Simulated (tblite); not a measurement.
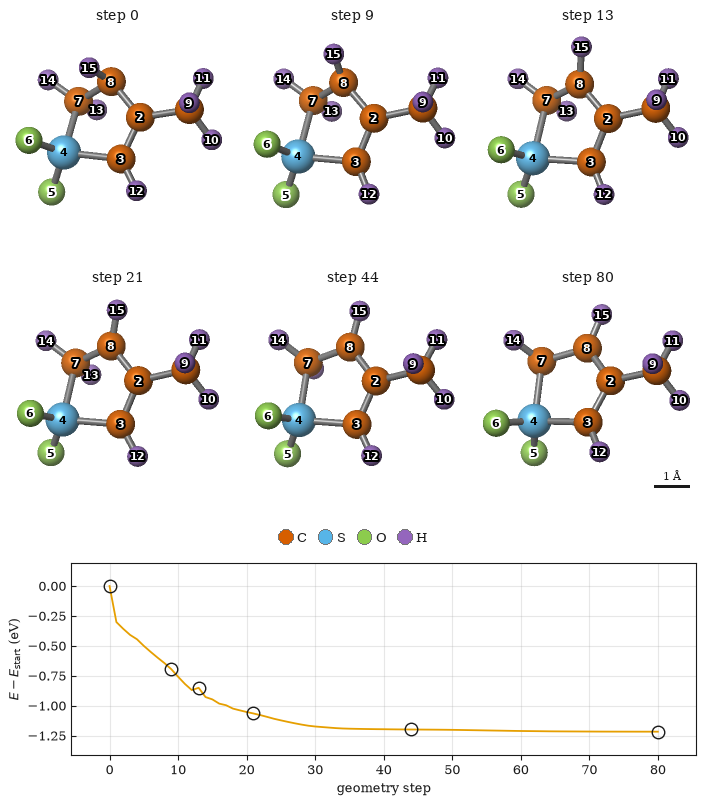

Frames of a relaxation of C5H7O2S (multiplicity 2), marked on the history of the run. Style: ball-and-stick. Shown at a tilt.

Level of theory: GFN2-xTB geometry optimisation, gas phase (tblite 0.8.0). 

> What happens along the run?

After 80 geometry steps the energy has fallen by 1.216 eV. The atom that moves furthest after the best rigid fit is an H atom (1.82 Å). Largest moves by element: H 1.82 Å, O 0.64 Å, C 0.32 Å, S 0.20 Å. Near-neighbour distances that change, for instance: O–S 1.490 → 1.438 Å, C–C 1.437 → 1.386 Å, C–C 1.327 → 1.373 Å, C–C 1.512 → 1.473 Å. Among the angles between lasting bonds that change: C–C–H 105.9° → 120.6°, C–C–H 108.3° → 122.0°, S–C–C 95.7° → 102.9°. Cost: 0.53 s on 1 thread of Arm Neoverse V1 (shared host). From step 0 to 9: an H atom moves most (0.49 Å), energy −0.694 eV. From step 9 to 13: an H atom moves most (0.50 Å), energy −0.156 eV. From step 13 to 21: an H atom moves most (0.26 Å), energy −0.215 eV. From step 21 to 44: H atoms move most (0.41 Å), energy −0.134 eV. From step 44 to 80: O and H atoms move most (0.42 Å), energy −0.018 eV.

```
step  E − E(0), eV
   0        0.0000
   1       -0.3011
   2       -0.3574
   3       -0.4083
   4       -0.4444
   5       -0.5000
   6       -0.5500
   7       -0.5978
   8       -0.6433
   9       -0.6941
  10       -0.7575
  14       -0.9272
  17       -0.9956
  21       -1.0646
  25       -1.1220
  28       -1.1572
  32       -1.1823
  36       -1.1928
  39       -1.1956
  43       -1.1980
  47       -1.1995
  51       -1.2021
  54       -1.2051
  58       -1.2090
  62       -1.2121
  65       -1.2139
  69       -1.2151
  73       -1.2160
  76       -1.2163
  80       -1.2165
```
